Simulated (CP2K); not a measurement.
**C2H9BOSi (SMILES BCO[SiH2]C): GFN1-xTB**

Aim: the energy difference between two shapes of C2H9BOSi at GFN1-xTB, from 2 runs. Input form: an ASE script.

The calculation is run with CP2K 2026.2.

6 further runs of the same task are left out: 4 that didn't finish, 2 set aside as unsound or not needed.

### Step 1. The molecule

C2H9BOSi: 14 atoms, total charge 0, spin state singlet. SMILES: `BCO[SiH2]C`. The shape comes from a force field and isn't a relaxed structure. This is one conformer, not always the lowest.

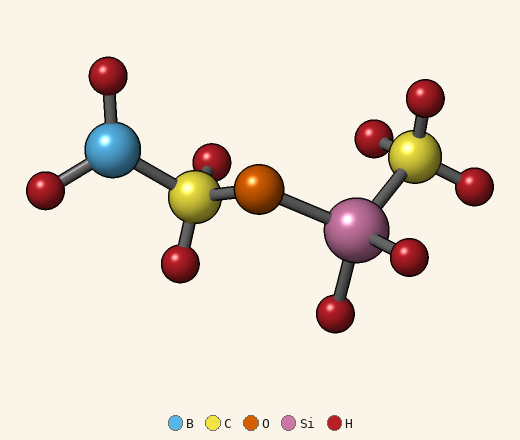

The structure, seen from a chosen angle (boron blue, carbon yellow, oxygen orange, silicon pink, hydrogen red).

### Step 2. Energy and gradient at GFN1-xTB

Input file job.py:

```python
import numpy as np
from ase import Atoms
from ase.calculators.cp2k import CP2K

atoms = Atoms(['B', 'C', 'O', 'Si', 'C', 'H', 'H', 'H', 'H', 'H', 'H', 'H', 'H', 'H'],
              positions=[(-0.862900, 2.148300, 1.342500),
                         (-0.794300, 0.982300, 0.308800),
                         (-0.277000, -0.119500, 0.970600),
                         (-0.002900, -1.423200, -0.137000),
                         (1.520900, -1.260500, -1.104300),
                         (0.056100, 2.638600, 1.853900),
                         (-1.939700, 2.672000, 1.570300),
                         (-1.774500, 0.777000, -0.076300),
                         (-0.127900, 1.336600, -0.481300),
                         (-1.209000, -1.473600, -1.047100),
                         (-0.051500, -2.698100, 0.636600),
                         (1.512500, -0.310000, -1.665400),
                         (2.321600, -1.190300, -0.392500),
                         (1.615800, -2.108800, -1.749900)])
atoms.set_cell([12.3, 13.4, 11.6])
atoms.center()
template = """
&FORCE_EVAL
   METHOD Quickstep
   &DFT
      &QS
         METHOD XTB
         EPS_DEFAULT 1.0E-10
         &XTB
            GFN_TYPE 1
            CHECK_ATOMIC_CHARGES F
         &END XTB
      &END QS
      &POISSON
         PERIODIC NONE
         POISSON_SOLVER ANALYTIC
      &END POISSON
      &SCF
         SCF_GUESS ATOMIC
         EPS_SCF 1.0E-07
         MAX_SCF 30
         &OT
            MINIMIZER DIIS
            PRECONDITIONER FULL_ALL
         &END OT
         &OUTER_SCF
            EPS_SCF 1.0E-07
            MAX_SCF 10
         &END OUTER_SCF
      &END SCF
      &PRINT
         &MOMENTS
            PERIODIC F
            REFERENCE COM
            MAX_MOMENT 1
         &END MOMENTS
         &MO_CUBES
            NLUMO 3
            NHOMO -1
            WRITE_CUBE F
         &END MO_CUBES
         &HIRSHFELD OFF
         &END HIRSHFELD
      &END PRINT
   &END DFT
   &SUBSYS
   &END SUBSYS
&END FORCE_EVAL
"""
cp2k = CP2K(command="cp2k.psmp -s", label="mol", inp=template, basis_set=None, basis_set_file=None, potential_file=None, pseudo_potential=None, xc=None, cutoff=None, max_scf=None, charge=None, uks=False,
            force_eval_method=None, print_level="LOW", poisson_solver=None, stress_tensor=False)
atoms.calc = cp2k
e = atoms.get_potential_energy()
f = atoms.get_forces()
print(f"energy = {e:.6f} eV")
print("forces (eV/angstrom):")
for s, v in zip(atoms.get_chemical_symbols(), f):
    print(f"{s:2s} {v[0]:10.5f} {v[1]:10.5f} {v[2]:10.5f}")
```

The run is started by

```sh
$ OMP_NUM_THREADS=1 python job.py
```

The program printed:

```text
energy = -463.629343 eV
forces (eV/angstrom):
B    -1.22591    0.91011    0.09710
C    -0.27525    2.32392    0.47458
O     1.13929   -3.62206   -1.08517
Si   -2.75742   -0.21360    2.11926
C     0.09450    1.09660   -0.29857
H     0.55987   -0.04322    0.29362
H     0.44536   -0.20937   -0.04149
H    -0.63157   -0.16488   -0.62251
H     0.01617   -0.04900   -0.56817
H     0.64103    0.11065    0.50751
H     0.14157    0.71283   -0.14141
H     0.29063   -0.39458   -0.20258
H     0.97015   -0.13100    0.09029
H     0.59157   -0.32638   -0.62245
```

mol.out, shortened:

```text
CP2K| version string:                                       CP2K version 2026.2
[...]
 GLOBAL| Method name                                                        CP2K
[...]
 GLOBAL| Run type                                                   ENERGY_FORCE
[...]
 *** WARNING in qs_kind_types.F:2330 :: Information provided in the input ***
 *** file regarding BASIS for KIND <B> will be ignored!                   ***
 *** WARNING in qs_kind_types.F:2330 :: Information provided in the input ***
 *** file regarding BASIS for KIND <C> will be ignored!                   ***
 *** WARNING in qs_kind_types.F:2330 :: Information provided in the input ***
 *** file regarding BASIS for KIND <O> will be ignored!                   ***
 *** WARNING in qs_kind_types.F:2330 :: Information provided in the input ***
 *** file regarding BASIS for KIND <Si> will be ignored!                  ***
 *** WARNING in qs_kind_types.F:2330 :: Information provided in the input ***
 *** file regarding BASIS for KIND <H> will be ignored!                   ***
[...]
                             - Atoms:                                         14
[...]
                             - Spherical basis functions:                     43
[...]
 Number of electrons:                                                         30
[...]
     1 OT DIIS     0.15E+00    0.0     0.07748716       -16.9136072728 -1.69E+01
[...]
    17 OT DIIS     0.15E+00    0.0     0.00000006       -17.0380655841 -5.04E-13
  *** SCF run converged in    17 steps ***
[...]
 TB_DIPOLE| Moment [Debye]          0.38963826       0.48249055      -1.75845743
 TB_DIPOLE| Derivative [a.u.]       0.00000000       0.00000000       0.00000000
[...]
 ENERGY| Total FORCE_EVAL ( QS ) energy [hartree]            -17.038065584117589
[...]
```

Wall time 1.1 s (1 thread of Arm Neoverse V1, shared host).

### Step 3. The distorted shape at the same level

Input file cp2k_ase.py:

```python
import numpy as np
from ase import Atoms
from ase.calculators.cp2k import CP2K

atoms = Atoms(['B', 'C', 'O', 'Si', 'C', 'H', 'H', 'H', 'H', 'H', 'H', 'H', 'H', 'H'],
              positions=[(-0.840590, 2.217603, 1.238327),
                         (-0.761473, 1.007179, 0.391421),
                         (-0.301825, -0.140342, 1.003295),
                         (0.029821, -1.444998, -0.191711),
                         (1.566074, -1.239962, -1.147467),
                         (0.120012, 2.605927, 1.884846),
                         (-1.842928, 2.640485, 1.762206),
                         (-1.710715, 0.649774, 0.044040),
                         (-0.161261, 1.201441, -0.495376),
                         (-1.091219, -1.459985, -0.922924),
                         (-0.007857, -2.640733, 0.636174),
                         (1.564407, -0.248491, -1.654389),
                         (2.310766, -1.260198, -0.436873),
                         (1.648053, -2.099365, -1.721499)])
atoms.set_cell([12.2, 13.3, 11.6])
atoms.center()
inp = """
&FORCE_EVAL
    METHOD QUICKSTEP
    &DFT
        CHARGE 0
        MULTIPLICITY 1
        &QS
            METHOD XTB
            EPS_DEFAULT 1.0E-10
            &XTB
                GFN_TYPE 1
                CHECK_ATOMIC_CHARGES F
            &END XTB
        &END QS
        &POISSON
            PERIODIC NONE
            POISSON_SOLVER ANALYTIC
        &END POISSON
        &SCF
            SCF_GUESS ATOMIC
            EPS_SCF 1.0E-07
            MAX_SCF 30
            &OT ON
                MINIMIZER DIIS
                PRECONDITIONER FULL_ALL
            &END OT
            &OUTER_SCF
                EPS_SCF 1.0E-07
                MAX_SCF 10
            &END OUTER_SCF
        &END SCF
        &PRINT
            &MOMENTS
                PERIODIC F
                REFERENCE COM
                MAX_MOMENT 1
            &END MOMENTS
            &MO_CUBES
                NLUMO 3
                NHOMO -1
                WRITE_CUBE F
            &END MO_CUBES
            &HIRSHFELD OFF
            &END HIRSHFELD
        &END PRINT
    &END DFT
    &SUBSYS
    &END SUBSYS
&END FORCE_EVAL
"""
cp2k = CP2K(command="cp2k.psmp -s", label="mol", inp=inp, basis_set=None, basis_set_file=None, potential_file=None, pseudo_potential=None, xc=None, cutoff=None, max_scf=None, charge=None, uks=False,
            force_eval_method=None, print_level="LOW", poisson_solver=None, stress_tensor=False)
atoms.calc = cp2k
print("E / eV:", round(atoms.get_potential_energy(), 6))
forces = atoms.get_forces()
print(np.array2string(forces, precision=5, suppress_small=True))
print("largest force / (eV/A): %.4f" % np.linalg.norm(forces, axis=1).max())
```

The run is started by

```sh
$ OMP_NUM_THREADS=1 python cp2k_ase.py
```

The program printed:

```text
E / eV: -462.777446
[[ 0.31238  1.86429  3.64027]
 [-1.16544 -0.4854  -2.31429]
 [ 2.47132 -3.99919 -0.40604]
 [-0.15787  0.9707   4.53092]
 [-1.46032  2.11822 -0.23435]
 [-0.14337 -0.08993 -0.67495]
 [ 0.00263  0.06343 -0.78206]
 [-1.38134  0.83341 -0.86347]
 [ 0.24705  0.46221 -0.63043]
 [-2.28875  0.0374  -1.68719]
 [ 0.25263  0.15222  0.08609]
 [ 0.42347 -0.87834 -0.24445]
 [ 2.30175  0.14971  1.40005]
 [ 0.58585 -1.19872 -1.82012]]
largest force / (eV/A): 4.7187
```

mol.out, shortened:

```text
CP2K| version string:                                       CP2K version 2026.2
[...]
 GLOBAL| Method name                                                        CP2K
[...]
 GLOBAL| Run type                                                   ENERGY_FORCE
[...]
 *** WARNING in qs_kind_types.F:2330 :: Information provided in the input ***
 *** file regarding BASIS for KIND <B> will be ignored!                   ***
 *** WARNING in qs_kind_types.F:2330 :: Information provided in the input ***
 *** file regarding BASIS for KIND <C> will be ignored!                   ***
 *** WARNING in qs_kind_types.F:2330 :: Information provided in the input ***
 *** file regarding BASIS for KIND <O> will be ignored!                   ***
 *** WARNING in qs_kind_types.F:2330 :: Information provided in the input ***
 *** file regarding BASIS for KIND <Si> will be ignored!                  ***
 *** WARNING in qs_kind_types.F:2330 :: Information provided in the input ***
 *** file regarding BASIS for KIND <H> will be ignored!                   ***
[...]
                             - Atoms:                                         14
[...]
                             - Spherical basis functions:                     43
[...]
 Number of electrons:                                                         30
[...]
     1 OT DIIS     0.15E+00    0.0     0.08452879       -16.8677337914 -1.69E+01
[...]
    18 OT DIIS     0.15E+00    0.0     0.00000006       -17.0067589683 -4.19E-13
  *** SCF run converged in    18 steps ***
[...]
 TB_DIPOLE| Moment [Debye]          0.29260116       0.11399003      -2.44767158
 TB_DIPOLE| Derivative [a.u.]       0.00000000       0.00000000       0.00000000
[...]
 ENERGY| Total FORCE_EVAL ( QS ) energy [hartree]            -17.006758968271281
[...]
```

It took 1.1 s on 1 thread of Arm Neoverse V1, shared host.

### Step 4. Summary of results

Level: GFN1-xTB.

```
                                                  quantity          value
                                 first shape: total energy   -17.03807 Eh
    first shape: dipole moment (from atomic charges alone)         1.86 D
                                  first shape: HOMO energy      -11.76 eV
                            first shape: dispersion energy  -11.75 kJ/mol
                             distorted shape: total energy   -17.00676 Eh
distorted shape: dipole moment (from atomic charges alone)         2.47 D
                              distorted shape: HOMO energy      -11.68 eV
                        distorted shape: dispersion energy  -11.78 kJ/mol
                    energy change with the atoms displaced       0.852 eV
```

In words: With the atoms displaced the energy rises by 0.85 eV (82.2 kJ/mol). The first shape isn't relaxed at this level, so the change isn't measured from a minimum. The dipole (first shape) comes from point charges on the atoms alone, without atomic dipoles, so it is partial. The dipole (distorted shape) comes from point charges on the atoms alone, without atomic dipoles, so it is partial.
